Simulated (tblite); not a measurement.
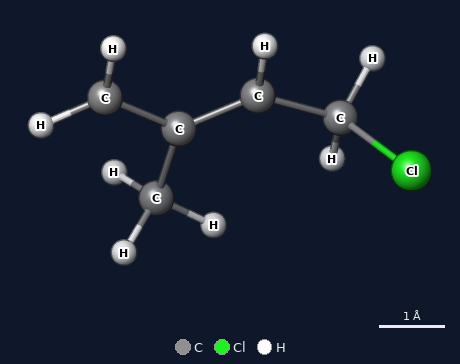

Starting structure of C₅H₈Cl (multiplicity 2). A ball-and-stick model, seen from a free direction.

Computed with tblite 0.8.0, GFN2-xTB geometry optimisation, gas phase.

```xyz
14

C     1.7309   -0.9577    0.5413
C     0.5696   -0.1513    0.1652
C     0.7132    1.3074    0.4847
C    -0.4978   -0.7438   -0.3899
C    -1.7660   -0.1141   -0.8460
Cl   -3.1163   -0.6256    0.1826
H     1.7367   -2.0236    0.3767
H     2.5897   -0.4867    1.0152
H    -0.2066    1.8720    0.2914
H     0.9476    1.4595    1.5429
H     1.4970    1.7555   -0.1265
H    -0.4748   -1.8325   -0.5390
H    -1.9906   -0.4372   -1.8644
H    -1.7333    0.9776   -0.8563
```

Question: Predict the outcome.

Answer: After 97 geometry steps the energy has fallen by 28.0 kJ/mol. H11 moves most after the best rigid fit: 0.92 Å. Largest moves by element: H 0.92 Å, Cl 0.69 Å, C 0.23 Å. Some distances before and after: C1–C2 1.463 → 1.368 Å, C5–Cl6 1.773 → 1.847 Å, C2–C4 1.341 → 1.394 Å, C4–C5 1.488 → 1.461 Å. Among the angles between lasting bonds that change: C3–C2–C4 126.4° → 119.6°, C1–C2–C3 113.9° → 119.8°, Cl6–C5–H14 108.5° → 104.1°. Among other motions, groups turn about C2–C3 by about 50°, C4–C5 by about 25°. The run took 0.39 s on 1 thread of Arm Neoverse V2, with other jobs on the host.

Step by step:

```json
{"step": "0", "E − E(0), kJ/mol": "0.00"}
{"step": "1", "E − E(0), kJ/mol": "-15.57"}
{"step": "2", "E − E(0), kJ/mol": "-17.98"}
{"step": "3", "E − E(0), kJ/mol": "-19.33"}
{"step": "4", "E − E(0), kJ/mol": "-19.62"}
{"step": "5", "E − E(0), kJ/mol": "-19.96"}
{"step": "6", "E − E(0), kJ/mol": "-20.11"}
{"step": "7", "E − E(0), kJ/mol": "-20.23"}
{"step": "8", "E − E(0), kJ/mol": "-20.28"}
{"step": "9", "E − E(0), kJ/mol": "-20.32"}
{"step": "10", "E − E(0), kJ/mol": "-20.36"}
{"step": "15", "E − E(0), kJ/mol": "-20.62"}
{"step": "19", "E − E(0), kJ/mol": "-20.81"}
{"step": "24", "E − E(0), kJ/mol": "-21.14"}
{"step": "28", "E − E(0), kJ/mol": "-21.63"}
{"step": "33", "E − E(0), kJ/mol": "-22.52"}
{"step": "37", "E − E(0), kJ/mol": "-23.21"}
{"step": "42", "E − E(0), kJ/mol": "-23.76"}
{"step": "47", "E − E(0), kJ/mol": "-24.86"}
{"step": "51", "E − E(0), kJ/mol": "-25.89"}
{"step": "56", "E − E(0), kJ/mol": "-26.58"}
{"step": "60", "E − E(0), kJ/mol": "-26.95"}
{"step": "65", "E − E(0), kJ/mol": "-27.20"}
{"step": "70", "E − E(0), kJ/mol": "-27.41"}
{"step": "74", "E − E(0), kJ/mol": "-27.48"}
{"step": "79", "E − E(0), kJ/mol": "-27.66"}
{"step": "83", "E − E(0), kJ/mol": "-27.86"}
{"step": "88", "E − E(0), kJ/mol": "-27.92"}
{"step": "92", "E − E(0), kJ/mol": "-27.97"}
{"step": "97", "E − E(0), kJ/mol": "-27.98"}
```

Final geometry:

```xyz
14

C     1.6882   -0.9637    0.6292
C     0.6223   -0.2149    0.2107
C     0.5579    1.2474    0.5494
C    -0.4054   -0.7952   -0.5312
C    -1.5947   -0.0820   -0.9915
Cl   -2.8480   -0.0135    0.3631
H     1.7592   -2.0117    0.3982
H     2.4885   -0.5329    1.2027
H    -0.3764    1.4751    1.0578
H     1.3847    1.5271    1.1958
H     0.6091    1.8516   -0.3555
H    -0.3684   -1.8593   -0.7097
H    -2.1053   -0.5905   -1.8054
H    -1.4124    0.9619   -1.2357
```

After the run, drawn alike:

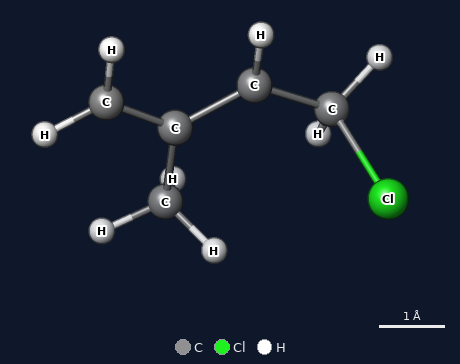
